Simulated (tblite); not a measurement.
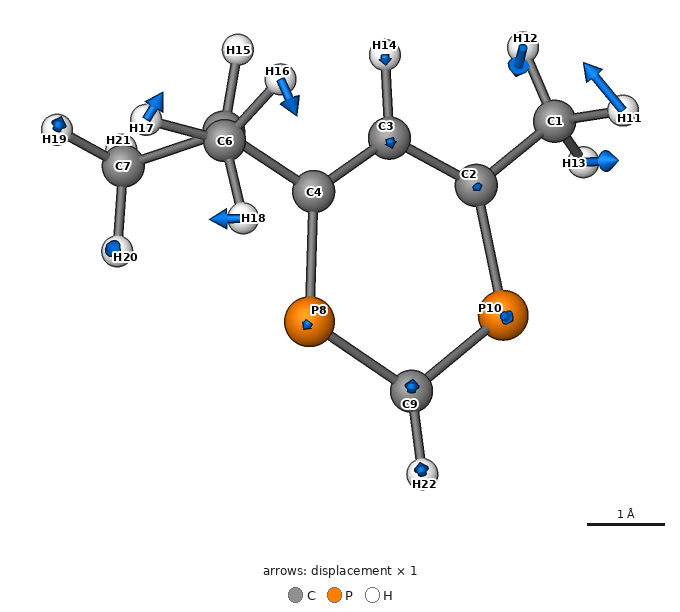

This is a relaxation of C8H12P2. The starting structure is drawn; blue arrows show the displacements, at their true length. The two geometries are superimposed by the best rigid fit.

Style: ball-and-stick. Shown at a tilt.

These are results of GFN2-xTB geometry optimisation, gas phase in tblite 0.8.0, not measurements. 

> Describe the change and its energy.

Over 114 geometry steps the energy falls by 90.0 kJ/mol. The largest move after the best rigid fit is that of an H atom, 0.83 Å. Largest moves by element: H 0.83 Å, P 0.20 Å, C 0.19 Å. Among the contacts that change: C–H 1.135 → 1.088 Å, C–P 1.716 → 1.751 Å, C–C 1.508 → 1.528 Å, C–H 1.109 → 1.089 Å. Bond angles that change, for instance: P–C–P 113.5° → 132.6°, C–P–C 115.4° → 102.7°, C–P–C 115.6° → 103.1°. Among other motions, torsion angles change about C–C by about 40°, C–C by about 25°.
